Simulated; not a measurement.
# Band structure of 1T-BiTeI, 3 layers

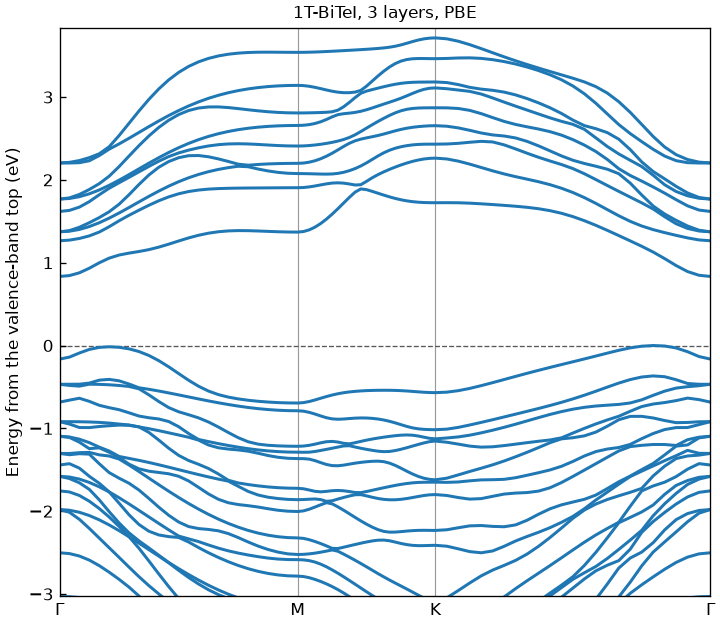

1T-BiTeI, 3 layers, a = 4.343 Å in the plane. These bands were taken from a PBE calculation by the program (a plane-wave cutoff of 420 eV and 12 × 12 × 1 k-points). Zero is the top of the valence band.

On the lines shown, the highest filled state is between Γ and K (about 21 % of the way from Γ), the lowest empty one at Γ. The gap between them is 0.83 eV and indirect; the smallest vertical gap is 0.97 eV, between Γ and K (about 8 % of the way from Γ). Spin–orbit coupling is left out.

```
point  highest filled (eV)  lowest empty (eV)  difference (eV)
    Γ                −0.16               0.83             1.00
    M                −0.69               1.37             2.06
    K                −0.57               1.72             2.29
```

The run (SCF, bands and DOS, PBE, BiTeI, 9 atoms, k-mesh 12×12×1, cutoff 420 eV) took 4.2 min on 4 threads of Arm Neoverse V1, shared host.
